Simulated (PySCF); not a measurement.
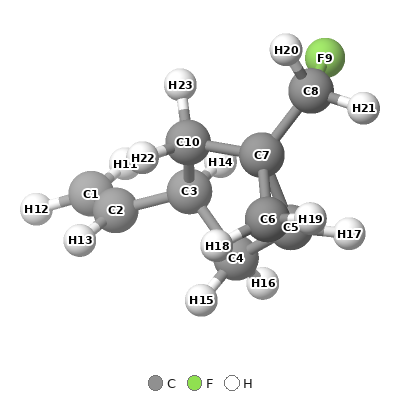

The molecule: C₉H₁₃F, SMILES C=C[C@@H]1C[C@@H]2C[C@]2(CF)C1.

GIAO shifts, PBE0/pcSseg-1 (IEF-PCM dimethylsulfoxide), PySCF, at a PBE0-D3(BJ)/def2-SVP geometry (no frequency check), against TMS for ¹³C computed at the same level. fully decoupled, line heights follow the number of nuclei, widths are arbitrary (no quadrupolar broadening); values of one conformer, averaged over methyl-type rotors and exact or near symmetry; other conformers aren't averaged in.

### How many ¹³C lines appear, and where?

9 signals.


| δ (ppm) | nuclei | atoms |
| --- | --- | --- |
| 153.7 | 1 | C2 |
| 122.1 | 1 | C1 |
| 91.1 | 1 | C8 |
| 59.2 | 1 | C3 |
| 43.0 | 1 | C10 |
| 42.1 | 1 | C4 |
| 35.1 | 1 | C7 |
| 28.4 | 1 | C6 |
| 28.2 | 1 | C5 |

The order of signals that lie close, as those under 2 ppm apart, is within the error of the method.

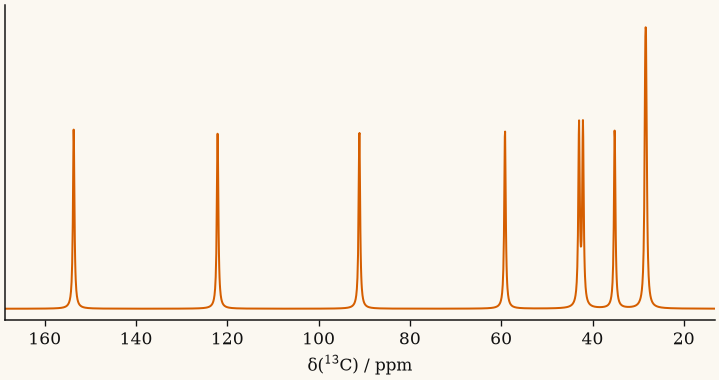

Timing: the PBE0/pcSseg-1 NMR shielding run behind this (23 atoms in its input) took 38 s (wall time) on one thread of Intel Xeon 6975P-C, with a peak memory of 1.2 GiB. The host was shared with other jobs.
